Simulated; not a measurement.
# Ge2H (hydrogen-terminated (001) film, symmetric dihydride, 8 layers): band gap by G0W0 on PBEsol, part 2 of 2

Aim: the quasiparticle gap of Ge2H (hydrogen-terminated (001) film, symmetric dihydride, 8 layers), starting from PBEsol.

PBEsol, then G0W0 on it, plane waves, PAW. Known limits of the many-body steps: finite bands, screening cutoff and k mesh; no spin-orbit coupling in G0W0.

So far. Step 2 (The PBEsol band structure): Over mesh and path the gap is 1.014 eV, direct, at k = Γ. The program's warnings for this run: xc potential rough in thin density.

### Step 3. G0W0 on the 4×4×1 mesh

G0W0 replaces the xc potential by a self-energy built once from the orbitals of the start. Levels are corrected in the window of bands that the input names, at points of the mesh.

This step: G0W0 on PBEsol, plane waves, PAW; PAW set soft_1.

Contents of input.yaml:

```yaml
crystal:
  lattice:
    - [4.000810168, 0.0, 0.0]
    - [0.0, 4.000810168, 0.0]
    - [0.0, 0.0, 46.6]
  atoms:
    - { symbol: Ge, position: [0.0, 0.0, 0.3945543886] }
    - { symbol: Ge, position: [1.0, 0.5, 0.4242338144] }
    - { symbol: Ge, position: [0.5, 0.5, 0.454530241] }
    - { symbol: Ge, position: [0.5, 1.0, 0.4848297431] }
    - { symbol: Ge, position: [0.0, 0.0, 0.5151702569] }
    - { symbol: Ge, position: [1.0, 0.5, 0.545469759] }
    - { symbol: Ge, position: [0.5, 0.5, 0.5757661856] }
    - { symbol: Ge, position: [0.5, 1.0, 0.6054456114] }
    - { symbol: H, position: [0.3047525499, 1.0, 0.3744762731] }
    - { symbol: H, position: [0.6952474501, 1.0, 0.3744762731] }
    - { symbol: H, position: [0.1952474501, 1.0, 0.6255237269] }
    - { symbol: H, position: [0.8047525499, 0.0, 0.6255237269] }
  periodic: [true, true, false]
kpoints:
  mp_grid: { grid: [4, 4, 1] }
hamiltonian:
  xc: pbesol
  pseudopotentials: { kind: paw, paw: { folder: soft_1 }, xc_functional: pbe }
scf:
  occupations: { method: fixed }
  convergence: { dr2_threshold: 1.0e-10 }
gw:
  n_empty_bands: 1100
  ecut_chi: 75.0
  qp_bands: [v4, c4]
  qp_kpoints: band_edges
  screening: { model: contour_deformation }
```

Started as:

```sh
dft run input.yaml --threads 3 --pin off --max-ram 92160MiB --backend cuda --events-out ev --progress --plain --runs-dir out --devices 1 --max-vram 13GiB
```

Numbers of over 12 decimals in the logs are rounded to 6 here.

The log of the run:

```text
GPUs: using 1 of 1 available (devices: 1).
[...]
GPU FFT provider: cuFFT
GPU libraries: cuBLAS 13.8.2, cuFFT 12.4.0, cuSOLVER 12.3.4
Crystal: 12 atoms, lattice volume = 745.902 Å³
Basis set: ecut = 420 eV, 14603 PW (Γ)
Bands: 70, of which v1, the nominal top of the filled ones, is band 58 counted from 1 (57 counted from 0)
Symmetry: 8 space group operations
[...]
k-points: 9 of 16
[...]
GPU buffer pool allocated for 233280 grid points (all kernels)
[...]
SCF iter   1: F=—  HF=-34090.162103 eV  |F-HF|=—  |Δ(HF+E_count)|=         —  Δρ=2.64e-2  dr2=4.39e0  ethr=3.10e-3  ⟨swp⟩=6.1  Hψ=2205  notcnv=0  defer=82
[...]
SCF iter  14: F=-34088.996928 eV  HF=-34088.996928 eV  |F-HF|=1.67e-10  |Δ(HF+E_count)|=  3.64e-10  Δρ=2.41e-8  dr2=2.37e-11  ethr=1.00e-12  ⟨swp⟩=16.8  Hψ=2800  notcnv=0
SCF 1 converged in 14 iterations: F = -34088.996928 eV  dr2 = 2.37e-11
[...]
NSCF: frozen V_eff on 9 k-points
the band table was solved once the SCF had ended and its energy, with any forces and stress, was formed, with the checks that follow a solve (2819 applications of the Hamiltonian). They found nothing against the state; the energy, forces and stress were not computed again (output.eigenvalues in the input reference)
[...]
G₀W₀ screening: q 1/9
[... further progress lines ...]
SCF converged after 14 iterations
Free energy (F): -34088.996928 eV
[...]
Internal energy: -34088.996928 eV  (E = F + TS)
E sigma→0 (E₀):  -34088.996928 eV
Fermi energy:    -4.525564 eV
[...]
--- Band table (eV; the first three rows and the last of 9) ---
  k-point 0: bands = [... 54 lower, -5.5098, -5.4667, -4.5369, -4.5256, -3.5220, -3.3735, -3.3536, -2.7710, ... 8 higher]
  k-point 1: bands = [... 54 lower, -6.0097, -5.4867, -5.4657, -4.7516, -3.0113, -2.9935, -2.8140, -1.6842, ... 8 higher]
  k-point 2: bands = [... 54 lower, -6.1694, -5.5467, -5.5247, -5.4948, -3.4654, -3.3097, -2.4891, -1.2966, ... 8 higher]
  k-point 8: bands = [... 54 lower, -7.3150, -7.3150, -7.2968, -7.2968, -2.8600, -2.8600, -2.7214, -2.7214, ... 8 higher]
  ° read free of the cell's end (the report's vacuum.weakly_bound_levels)
--- G₀W₀: contour deformation, 7 samples at zero and on the imaginary axis and 1 off it, 16 q-points, 1100 empty bands' worth ---
  eigenvalues of the whole cell's RPA ε∞ on this k-mesh (on a slab, of 1 + 4πα/V) = 1.2470, 8.9657, 9.1571; static W/v taken at q = 0 is 0.268408
  gw.qp_kpoints: band_edges: 6 of 9 stored k-points solved, in 1 pass; an edge of the gap read off the rows below is read off those points alone
    valence top: of the k-points left out ik 4 came nearest to being solved in a further pass, in band 57 (counted from 1, as in the quasiparticle table): it holds the edge there only if its correction is more favourable than any solved in that band by at least 1.255 eV; those differ by 0.183 eV
    conduction bottom: of the k-points left out ik 4 came nearest to being solved in a further pass, in band 59 (counted from 1, as in the quasiparticle table): it holds the edge there only if its correction is more favourable than any solved in that band by at least 0.880 eV; those differ by 0.331 eV
    ik  band        ε_KS         Σx   Σc(E_QP)       V_xc       Z   E_QP_lin       E_QP  E_QP is
     0    55     -5.5098   -15.1301     1.3436   -13.4303  0.7477    -5.8747    -5.8660  root
     0    56     -5.4667   -14.9703     0.7814   -14.1097  0.7283    -5.5460    -5.5458  root
     0    57     -4.5369   -15.2292     0.9369   -14.0504  0.7321    -4.7813    -4.7788  root
     0    58     -4.5256   -15.5679     1.0973   -14.1747  0.7312    -4.8254    -4.8215  root
     0    59     -3.5220   -10.9274    -3.4465   -14.8504  0.7386    -3.0336    -3.0455  root
     0    60     -3.3735    -7.6564    -3.6589   -11.5187  0.7403    -3.1682    -3.1700  root
     0    61     -3.3536    -7.4474    -3.6694   -11.3035  0.7408    -3.1654    -3.1669  root
     0    62     -2.7710    -7.5445    -3.7448   -11.5172  0.7279    -2.5382    -2.5431  root
     1    55     -6.0097   -14.9021     1.2792   -13.3583  0.7202    -6.2777    -6.2743  root
     1    56     -5.4867   -14.4030     0.9507   -13.2338  0.7276    -5.7073    -5.7052  root
     1    57     -5.4657   -15.7120     1.5808   -13.7064  0.7137    -5.8908    -5.8905  root
     1    58     -4.7516   -15.5732     1.1585   -14.1165  0.7296    -5.0538    -5.0498  root
     1    59     -3.0113    -9.2397    -3.6609   -13.2646  0.7357    -2.6408    -2.6474  root
     1    60     -2.9935    -9.6329    -3.6338   -13.6386  0.7364    -2.6148    -2.6216  root
     1    61     -2.8140    -7.7795    -3.8287   -11.8436  0.7368    -2.5760    -2.5786  root
     1    62     -1.6842    -7.5073    -3.8366   -11.6401  0.7362    -1.3815    -1.3880  root
     2    55     -6.1694   -14.3929     1.2721   -12.8593  0.7200    -6.4344    -6.4310  root
     2    56     -5.5467   -15.3524     1.3999   -13.6260  0.7206    -5.8790    -5.8732  root
     2    57     -5.5247   -15.3567     1.4015   -13.6466  0.7239    -5.8383    -5.8333  root
     2    58     -5.4948   -15.3995     1.3869   -13.6915  0.7220    -5.8213    -5.8158  root
     2    59     -3.4654    -9.3687    -3.5089   -13.2167  0.7402    -3.1208    -3.1262  root
     2    60     -3.3097    -9.6108    -3.5588   -13.5305  0.7385    -2.9427    -2.9490  root
     2    61     -2.4891    -8.8565    -3.9017   -13.1519  0.7654    -2.0819    -2.0954  root
     2    62     -1.2966    -8.0728    -3.9582   -12.4899  0.7259    -0.8259    -0.8377  root
     3    55     -5.7542   -14.8956     1.2220   -13.3804  0.7233    -6.0515    -6.0473  root
     3    56     -5.3735   -15.3076     1.3383   -13.6371  0.7170    -5.7192    -5.7056  root
     3    57     -5.3145   -14.9334     1.0983   -13.5583  0.7279    -5.5948    -5.5913  root
     3    58     -4.7169   -15.4146     1.0579   -14.0897  0.7301    -4.9870    -4.9839  root
     3    59     -3.0802    -8.7420    -3.5752   -12.6554  0.7373    -2.7363    -2.7420  root
     3    60     -2.8669    -9.6572    -3.5344   -13.4985  0.7344    -2.5556    -2.5600  root
     3    61     -2.7985    -8.0761    -3.7986   -12.1191  0.7369    -2.5513    -2.5540  root
     3    62     -2.5160    -8.9078    -3.7781   -13.0705  0.7245    -2.1146    -2.1314  root
     6    55     -5.5421   -15.3551     1.4040   -13.6330  0.7225    -5.8660    -5.8602  root
     6    56     -5.5421   -15.3551     1.4040   -13.6330  0.7225    -5.8660    -5.8602  root
     6    57     -5.4569   -15.4851     1.4031   -13.7281  0.7188    -5.8181    -5.8108  root
     6    58     -5.4569   -15.4851     1.4031   -13.7281  0.7188    -5.8181    -5.8108  root
     6    59     -3.3122    -9.7233    -3.4484   -13.4963  0.7379    -2.9827    -2.9875  root
     6    60     -3.3122    -9.7233    -3.4484   -13.4963  0.7379    -2.9827    -2.9875  root
     6    61     -2.2845    -8.7660    -3.9161   -13.0896  0.7584    -1.8541    -1.8769  root
     6    62     -2.2845    -8.7660    -3.9161   -13.0896  0.7584    -1.8541    -1.8769  root
     8    55     -7.3150   -15.2032     2.1302   -12.6195  0.6996    -7.7819    -7.7685  root
     8    56     -7.3150   -15.2032     2.1302   -12.6195  0.6996    -7.7819    -7.7685  root
     8    57     -7.2968   -14.7518     1.9300   -12.4655  0.6998    -7.6608    -7.6531  root
     8    58     -7.2968   -14.7518     1.9300   -12.4655  0.6998    -7.6608    -7.6531  root
     8    59     -2.8600    -7.2094    -3.6111   -10.9665  0.7411    -2.7131    -2.7140  root
     8    60     -2.8600    -7.2094    -3.6111   -10.9665  0.7411    -2.7131    -2.7140  root
     8    61     -2.7214    -7.2837    -3.6824   -11.1240  0.7419    -2.5624    -2.5634  root
     8    62     -2.7214    -7.2837    -3.6824   -11.1240  0.7419    -2.5624    -2.5634  root
```

Elapsed: 97 s, on 1 × NVIDIA H100 80GB HBM3 (shared by 6 runs) with 3 threads of AMD EPYC 7R13 (Zen 3), shared host; peak memory 5.5 GiB; 2.6 min of CPU time.

Numbers from this step:

- bands summed: 1158
- plane waves in the screening matrix: 1053
- q-points in the mesh: 16
- G0W0 gap over the corrected points: 1.609 eV
- k of the valence top: 0, 0, 0
- k of the conduction bottom: 0, 0, 0
- starting gap on the mesh: 1.004 eV
- Z at the valence top: 0.7321
- Z at the conduction bottom: 0.7403
- least direct G0W0 gap over the corrected points: 1.609 eV

Over 6 of 9 irreducible mesh points the G0W0 gap is 1.609 eV, direct, at k = Γ. The PBEsol gap of this run on the mesh is 1.004 eV. Other states bound it: the two that bound the G0W0 gap lie 1.163 eV apart in PBEsol, so state for state the correction is 1.609 − 1.163 = +0.446 eV, while gap against gap it is 1.609 − 1.004 = +0.605 eV. The start of this run differs from the step before in mesh (6×6×1 and 4×4×1).

Labels follow the order of the start: v1 is the top filled band, c1 the lowest empty one; levels that stay degenerate share a row, the window can cut a multiplet, doubted levels are not marked in this list, bands outside the window were not corrected, and the list may be a part of the corrected levels. Levels before and after the correction, in eV, zero at the valence-band top of each column:

```csv
,conduction bottom,valence top
Kohn-Sham,1.00,0.00
G0W0,1.61,0.00
```

|  | level | occupation | energy (eV) |
| --- | --- | --- | --- |
| Kohn-Sham | Γ v4 | 2 | -0.984 |
| Kohn-Sham | Γ v3 | 2 | -0.941 |
| Kohn-Sham | Γ v2 | 2 | -0.011 |
| Kohn-Sham | Γ v1 | 2 | 0.000 |
| Kohn-Sham | Γ c1 | 0 | 1.004 |
| Kohn-Sham | Γ c2 | 0 | 1.152 |
| Kohn-Sham | Γ c3 | 0 | 1.172 |
| Kohn-Sham | Γ c4 | 0 | 1.755 |
| G0W0 | Γ v4 | 2 | -1.087 |
| G0W0 | Γ v3 | 2 | -0.767 |
| G0W0 | Γ v2 | 2 | 0.000 |
| G0W0 | Γ v1 | 2 | -0.043 |
| G0W0 | Γ c1 | 0 | 1.733 |
| G0W0 | Γ c2 | 0 | 1.609 |
| G0W0 | Γ c3 | 0 | 1.612 |
| G0W0 | Γ c4 | 0 | 2.236 |

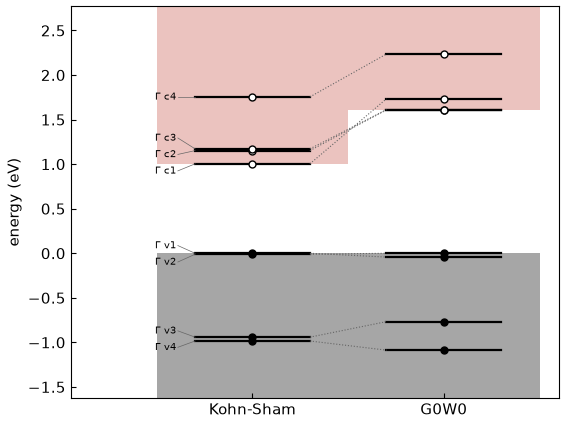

Levels before and after the correction. Shaded: valence and conduction bands. Filled marks are occupied levels, open marks empty ones.

The parts of the quasiparticle energy for the two states that bound the G0W0 gap, in eV on the run's own scale (QP = start + Σx + Σc − Vxc, with Σc at the quasiparticle energy):

```
             edge  k  band   start       Σx      Σc      Vxc      Z      QP
      valence top  Γ    57  −4.537  −15.229   0.937  −14.050  0.732  −4.779
conduction bottom  Γ    60  −3.373   −7.656  −3.659  −11.519  0.740  −3.170
```

### Step 4. Spin-orbit coupling

This run has two-component orbitals with spin-orbit coupling.

This step: DFT, PBEsol with spin-orbit coupling, plane waves, PAW; PAW set soft_1.

input.yaml, as its differences from that of step 3:

```diff
@@ -20,14 +20,16 @@
 kpoints:
-  mp_grid: { grid: [4, 4, 1] }
+  mp_grid: { grid: [6, 6, 1] }
+  band_path:
+    path: [[0.0, 0.0, 0.0], [0.5, 0.0, 0.0], [0.5, 0.5, 0.0], [0.0, 0.5, 0.0]]
+    npoints: 1
 hamiltonian:
   xc: pbesol
-  pseudopotentials: { kind: paw, paw: { folder: soft_1 }, xc_functional: pbe }
+  pseudopotentials: { kind: paw_fr, paw: { folder: soft_1 }, xc_functional: pbe }
 scf:
-  occupations: { method: fixed }
-  convergence: { dr2_threshold: 1.0e-10 }
-gw:
-  n_empty_bands: 1100
-  ecut_chi: 75.0
-  qp_bands: [v4, c4]
-  qp_kpoints: band_edges
-  screening: { model: contour_deformation }
+  occupations: { method: fermi_dirac, width: 0.02 }
+  n_extra_bands: 16
+magnetization:
+  noncollinear: true
+  spin_orbit: true
+output:
+  eigenvalues: true
```

The log of the run:

```text
[...]
GPUs: using 1 of 1 available (devices: 1).
[...]
non-collinear run that drives no moment, with spin-orbit: no starting moment large enough to seed its density (crystal.atoms[].spin), no starting occupations that ask for one, no magnetisation constraint and no magnetic field, so the semilocal B_xc is pinned to zero
[...]
GPU FFT provider: cuFFT
GPU libraries: cuBLAS 13.8.2, cuFFT 12.4.0, cuSOLVER 12.3.4
Crystal: 12 atoms, lattice volume = 745.902 Å³
Basis set: ecut = 420 eV, 14603 PW (Γ)
Bands: 132, of which v1, the nominal top of the filled ones, is band 116 counted from 1 (115 counted from 0)
Symmetry: 8 space group operations + 8 with time reversal
[...]
k-points: 16 of 36
Projection manifold: j_resolved (fully-relativistic pseudo-atomic orbitals)
[...]
GPU buffer pool allocated for 233280 grid points (all kernels)
[...]
SCF iter   1: F=—  HF=-34091.181002 eV  |F-HF|=—  |Δ(HF+E_count)|=         —  Δρ=2.62e-2  dr2=4.34e0  dr2_m=0.00e0 (ungated)  ethr=3.10e-3  |M|=0.00e0 ∫|m|=0.00e0 μB  |m|>n=0.0e0 m-floor=0.0e0 τ_xc=0.0e0  β_m=0.30  ⟨swp⟩=8.8  Hψ=5704  notcnv=0  defer=2
[...]
spin=Noncollinear: Resta preconditioning applied to the charge; magnetization (m_x, m_y, m_z) channels mix plain (no charge-response kernel on spin).
[...]
SCF converged after 9 iterations
Magnetization: |M| = 0.0000 μB,  M = (+0.0000, +0.0000, +0.0000) μB
Absolute magnetization: 0.0000 μB (∫|m|)
  site 0: m = (+0.0000, +0.0000, +0.0000) μB, |m| = 0.0000 μB  (R = 0.63 Å)
  site 1: m = (+0.0000, +0.0000, +0.0000) μB, |m| = 0.0000 μB  (R = 1.00 Å)
  site 2: m = (+0.0000, +0.0000, +0.0000) μB, |m| = 0.0000 μB  (R = 1.01 Å)
  site 3: m = (+0.0000, +0.0000, +0.0000) μB, |m| = 0.0000 μB  (R = 1.01 Å)
  site 4: m = (+0.0000, +0.0000, +0.0000) μB, |m| = 0.0000 μB  (R = 1.01 Å)
  site 5: m = (+0.0000, +0.0000, +0.0000) μB, |m| = 0.0000 μB  (R = 1.01 Å)
  site 6: m = (+0.0000, +0.0000, +0.0000) μB, |m| = 0.0000 μB  (R = 1.00 Å)
  site 7: m = (+0.0000, +0.0000, +0.0000) μB, |m| = 0.0000 μB  (R = 0.63 Å)
  site 8: m = (+0.0000, +0.0000, +0.0000) μB, |m| = 0.0000 μB  (R = 0.63 Å)
  site 9: m = (+0.0000, +0.0000, +0.0000) μB, |m| = 0.0000 μB  (R = 0.63 Å)
  site 10: m = (+0.0000, +0.0000, +0.0000) μB, |m| = 0.0000 μB  (R = 0.63 Å)
  site 11: m = (+0.0000, +0.0000, +0.0000) μB, |m| = 0.0000 μB  (R = 0.63 Å)
Free energy (F): -34090.032875 eV
[...]
Internal energy: -34090.032875 eV  (E = F + TS)
E sigma→0 (E₀):  -34090.032875 eV
Fermi energy:    -4.026339 eV
[...]
--- Band table (eV; the first three rows and the last of 16) ---
  k-point 0: bands = [... 112 lower, -4.6502, -4.6502, -4.4961, -4.4961, -3.5551, -3.5551, -3.4138, -3.4138, ... 12 higher]
  k-point 1: bands = [... 112 lower, -5.1979, -5.1979, -4.6551, -4.6551, -3.0889, -3.0889, -2.8530, -2.8530, ... 12 higher]
  k-point 2: bands = [... 112 lower, -5.4981, -5.4981, -5.0035, -5.0035, -3.2518, -3.2518, -3.2416, -3.2416, ... 12 higher]
  k-point 15: bands = [... 112 lower, -7.3291, -7.3291, -7.3291, -7.3291, -2.8981, -2.8981, -2.8981, -2.8981, ... 12 higher]
  ° read free of the cell's end (the report's vacuum.weakly_bound_levels)
```

It took 19 s on 1 × NVIDIA H100 80GB HBM3 (shared by 6 runs) with 3 threads; peak memory 1.3 GiB; 35 s of CPU time.

Numbers from this step:

```yaml
gap: 0.9410 eV
valence_top_at: Γ
conduction_bottom_at: Γ
least_direct_gap: 0.9410 eV
cell_height: 46.60 Å
thickness_between_outer_atoms: 11.70 Å
ionisation_potential_top_face: 4.496 eV
electron_affinity_top_face: 3.555 eV
```

Over mesh and listed points the gap is 0.941 eV, direct, at k = Γ. PBEsol+SOC against PBEsol: 0.941 − 1.014 = −0.073 eV, with the same mesh, set of files (read in its fully relativistic form for the spin-orbit run) and cutoff, and both edges at the same k points. The spin-orbit run sees mesh and listed points alone, so its gap is an upper bound: the coupling can move an edge off these points, and the change over the zone, its sign included where it is small, is not known.

### Step 5. Side by side

Each gap is the least one over the points named; times are wall times on shared hosts, not benchmarks. A G0W0 time includes the run's own self-consistent start. Runs with listed points see these and the mesh alone, so an edge that moves elsewhere is missed. Rows marked * are further runs, not shown as steps, whose inputs differ from the G0W0 step on the same start in the columns given; solver thresholds can differ too.

| level | mesh | files, cutoff | bands summed, screening | points | gap (eV) | valence top | conduction bottom | least direct gap (eV) | time |
| --- | --- | --- | --- | --- | --- | --- | --- | --- | --- |
| PBEsol | 6×6×1 | soft_1 PAW, 420 eV | - | mesh and path | 1.014 | Γ | Γ | 1.014 | 11 s |
| PBEsol+SOC | 6×6×1 | soft_1 PAW, 420 eV | - | mesh and listed points | 0.941 | Γ | Γ | 0.941 | 19 s |
| G0W0@PBEsol* | 4×4×1 | soft_1 PAW, 420 eV | 502, 41 eV | 6 of 9 irreducible mesh points | 1.440 | Γ | Γ | 1.440 | 48 s |
| G0W0@PBEsol | 4×4×1 | soft_1 PAW, 420 eV | 1158, 75 eV | 6 of 9 irreducible mesh points | 1.609 | Γ | Γ | 1.609 | 97 s |

### Step 6. Results

* PBEsol gap over mesh and path: 1.014 eV, direct, at k = Γ
* G0W0@PBEsol gap over 6 of 9 irreducible mesh points: 1.609 eV, direct, at k = Γ
* PBEsol+SOC gap over mesh and listed points: 0.941 eV
* GW settings: 4×4×1 mesh, 1100 empty bands, screening to 75 eV, PAW set soft_1 files
* known limits: finite bands, screening cutoff and k mesh; no spin-orbit coupling in G0W0

What this shows: Over 6 of 9 irreducible mesh points the G0W0 gap is 1.609 eV, direct, at k = Γ. The PBEsol gap of this run on the mesh is 1.004 eV. Other states bound it: the two that bound the G0W0 gap lie 1.163 eV apart in PBEsol, so state for state the correction is 1.609 − 1.163 = +0.446 eV, while gap against gap it is 1.609 − 1.004 = +0.605 eV. The valence state moves by −4.779 − (−4.537) = −0.242 eV and the conduction state by −3.170 − (−3.373) = +0.203 eV, on the run's own scale; with 502 bands the edge states move by +0.093 and +0.349 eV, so the split between the edges depends on the bands and cutoff. Both edges that PBEsol shows over mesh and path lie at k points where levels were corrected. Levels at other points were not corrected, so a lower G0W0 gap elsewhere in the zone is not ruled out. From 502 bands and 41 eV to 1158 bands and 75 eV the gap moves by 1.609 − 1.440 = +0.169 eV; bands and screening cutoff rise together, so their parts are not told apart. The states that bound the gap change along the series, so no limit is drawn and it is not known. PBEsol+SOC against PBEsol: 0.941 − 1.014 = −0.073 eV, with the same mesh, set of files (read in its fully relativistic form for the spin-orbit run) and cutoff, and both edges at the same k points. The spin-orbit run sees mesh and listed points alone, so its gap is an upper bound: the coupling can move an edge off these points, and the change over the zone, its sign included where it is small, is not known. What spin-orbit coupling does to the G0W0 levels was not computed, so no sum with the G0W0 gap is formed. The G0W0 runs are scalar-relativistic. No pair of G0W0 runs that differ in the mesh alone is shown (4×4×1 is a supercell whose nearest images lie 16 Å apart), so the error from the mesh is not known here. G0W0 is shown with one set of atomic data (soft_1 PAW), so the error from the files is not known here.

[Paths, hosts, dates, memory and timing lines, banners, echoed tables and standing remarks are left out of the program output.]

[Logs are printed without paths, hosts, clocks, repeated set-up lines and the standing remarks that a program may print on its own settings, such as how far it seeks lower states.]

[Runs of the session that timed out or met a known fault of the program may be left out.]

[Cells called generated may have been cut or substituted from an entry of the Crystallography Open Database or the Materials Project.]

[Hosts, paths, dates, database ids (printed as entryN), source tags and the programs' standing remarks are cut or masked in the printed files.]
